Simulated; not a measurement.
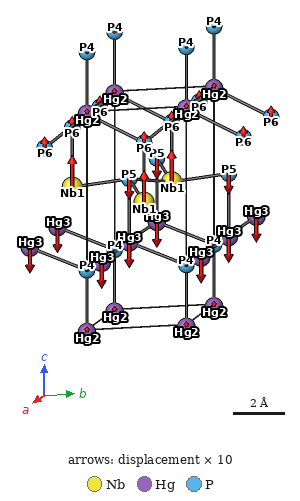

This is a relaxation of solid NbHg$_{2}$P$_{3}$ (built on the MnCd2Te3-156 type type). The starting structure is drawn; red arrows show the displacements (the part carried along by the change of the cell is left out), magnified 10 times.

The picture is a ball-and-stick view of the cell of the calculation, seen slightly off an axis.

These are results of DFT, r2SCAN+rVV10, plane waves, PAW, not measurements.

The input:
```yaml
crystal:
  lattice:
    - [4.0933843712, 2.7e-09, 0.0]
    - [-2.0466921879, 3.5449748515, 0.0]
    - [0.0, 0.0, 8.8939575281]
  atoms:
    - { symbol: Nb, position: [0.3333333333, 0.6666666667, 0.5997171187] }
    - { symbol: Hg, position: [0.0, 0.0, 0.9894438598] }
    - { symbol: Hg, position: [0.6666666667, 0.3333333333, 0.3619549754] }
    - { symbol: P, position: [0.0, 0.0, 0.2731475927] }
    - { symbol: P, position: [0.6666666667, 0.3333333333, 0.6528916589] }
    - { symbol: P, position: [0.3333333333, 0.6666666667, 0.8728447944] }
kpoints:
  mp_grid: { grid: [6, 6, 4] }
hamiltonian:
  xc: r2scan
  dispersion: rvv10
scf:
  occupations: { method: fermi_dirac, width: 0.03 }
relax:
  f_tol: 0.01
  cell: {}
  max_steps: 120
output:
  write_density: true
  write_potential: true
  elf: true
  volumetric_format: npy
```

Command:
```bash
dft run input.yaml --threads 2 --pin off --max-ram 2211MiB --backend cpu --events-out ev --progress --plain --runs-dir out
```

> What happened in the run?

The atom that moves furthest relative to the cell is Nb1 (0.13 Å along +c). By element the largest moves are Nb 0.13 Å, Hg 0.11 Å, P 0.09 Å. Cell: a = b 4.093 → 4.157 Å (+1.6 %), c 8.894 → 8.994 Å (+1.1 %). Volume +4.3 %. Some distances before and after: Nb1–P6 2.429 → 2.373 Å, Hg3–P5 2.588 → 2.637 Å, Hg2–P6 2.581 → 2.609 Å, Hg3–P4 2.492 → 2.500 Å. Bond angles that change, for instance: Nb1–P5–Hg3 78.7° → 83.9°, P5–Nb1–P6 78.7° → 83.9°, P5–Nb1–P5 116.2° → 118.9°. The space group stays P3m1 (No. 156). After 7 accepted moves (9 points after the start) the energy has fallen by 30.6 meV per cell of the calculation. The largest force component goes from 0.13 to 0.0064 eV/Å. The pressure goes from 1.21 to 0.00 GPa. The line search rejected the trial step at point 7 of the run. The SCF was repeated once at an unchanged geometry on a basis and grid sized afresh for the cell, which shifted the energy by 1.7 meV per cell of the calculation at most. Cost: 3.4 min on 2 threads of Arm Neoverse V2 (shared host), peak memory 0.84 GiB.
